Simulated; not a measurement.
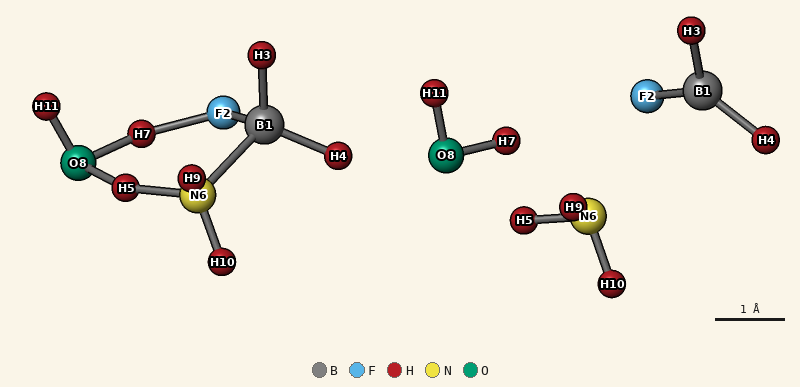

Two geometries of BNH₇OF, drawn at one scale. One is the start of a relaxation, the other its converged end. The picture is a ball-and-stick view, seen from a free direction.

Theory: RKS PBE0/STO-3G. Settings: no spin polarisation; force threshold 0.03 eV/Å; at most 50 steps.

### Which one is relaxed?

The left one is the relaxed one. The run was meant to prepare an end point of a later path (reaction) calculation, from a guessed geometry; whether the relaxed structure still is that end point isn't judged here. Over 12 accepted moves (13 points after the start) the energy falls by 290.8 kJ/mol. Largest force component: 1.7 eV/Å at the start, 0.013 eV/Å at the end. The line search rejected the trial step at point 7 of the run, counted from 0. The atom that moves furthest after the best rigid fit is B1 (0.80 Å). By element the largest moves are B 0.80 Å, H 0.68 Å, O 0.56 Å, N 0.45 Å, F 0.43 Å. Among the contacts that change: B1–N6 2.826 → 1.612 Å, H5–O8 2.259 → 1.222 Å, F2–H7 2.174 → 1.243 Å, H5–N6 1.041 → 1.234 Å. New bonds form: B1–N6 (2.83 → 1.61 Å), H5–O8 (2.26 → 1.22 Å). Bond angles that change, for instance: H5–N6–H9 103.3° → 113.8°, F2–B1–H3 118.8° → 110.0°, H5–N6–H10 103.2° → 111.0°.

Limits of the set-up: STO-3G is a minimal basis, so the numbers are rough.

Run time: the PBE0/STO-3G relaxation behind this (11 atoms in its input) took 47 s on one thread of Arm Neoverse N1, with a peak memory of 0.15 GiB. Command: `dft run input.yaml --threads 1 --pin off --max-ram 2048MiB --backend cpu --events-out ev --progress --plain --runs-dir out`. The host was shared, and the program was a development build.
